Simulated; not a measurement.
```sh
dft run in.yaml --threads 2 --pin off --events-out ev --progress --plain --max-ram 4352MiB
```

```yaml
crystal:
  periodic: [false, false, false]
  atoms:
    - {symbol: O, position_ang: [-0.088133, 1.652124, -0.083910]}
    - {symbol: Si, position_ang: [0.044027, -1.702347, 0.121972]}
    - {symbol: H, position_ang: [-0.821893, -2.570045, -0.697802]}
    - {symbol: H, position_ang: [0.969427, -2.392611, 1.039551]}
    - {symbol: H, position_ang: [-0.659359, 2.177594, -0.652535]}
    - {symbol: H, position_ang: [0.437254, 2.286227, 0.413728]}
    - {symbol: H, position_ang: [-0.013193, -0.209207, 0.028517]}
basis:
  gaussian: {orbitals: def2-TZVPP}
total_charge: 1
hamiltonian: {xc: {name: B3LYP}, dispersion: d4}
```

What structure does this define?

It has 7 atoms: 5 hydrogen, 1 oxygen and 1 silicon (H5OSi(+)). Judged by distances it falls into 2 fragments: H2O, SiH3. All atoms lie on one plane. Coordination: 1 O bent; 1 Si trigonal planar.

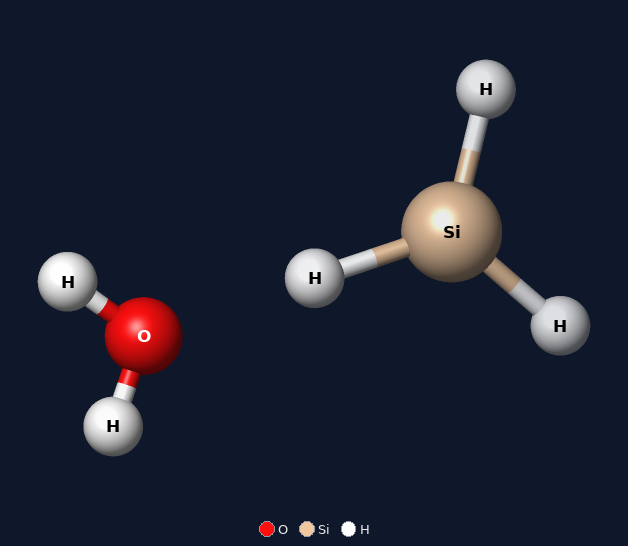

The B3LYP-D4/def2-TZVPP run behind this (7 atoms in its input) needed 1.1 s on 2 threads of Arm Neoverse V2. The host was shared, and the program was a development build.
